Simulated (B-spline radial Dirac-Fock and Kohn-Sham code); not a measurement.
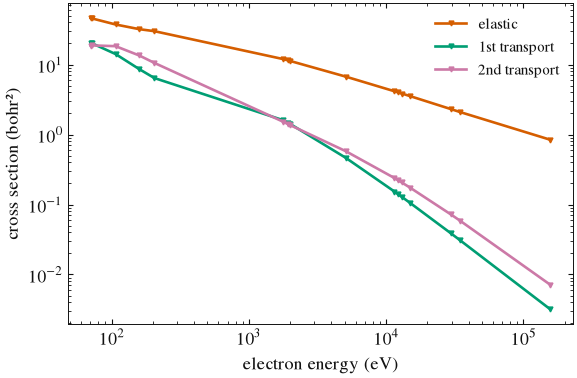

Integrated elastic and transport cross sections for electrons against energy. The figure is for neutral Ra. Level of theory: Dirac partial waves in the static Dirac–Fock field with Furness–McCarthy exchange, no polarisation or absorption; calculated with a B-spline radial code.

> What are the elastic and first transport cross sections at 157 keV?

0.842 and 0.00318 bohr².

> Why does the transport cross section fall faster?

It weights each event by 1 − cos θ, and fast electrons are deflected by small angles: at 157 keV it is 260 times smaller than the elastic one.
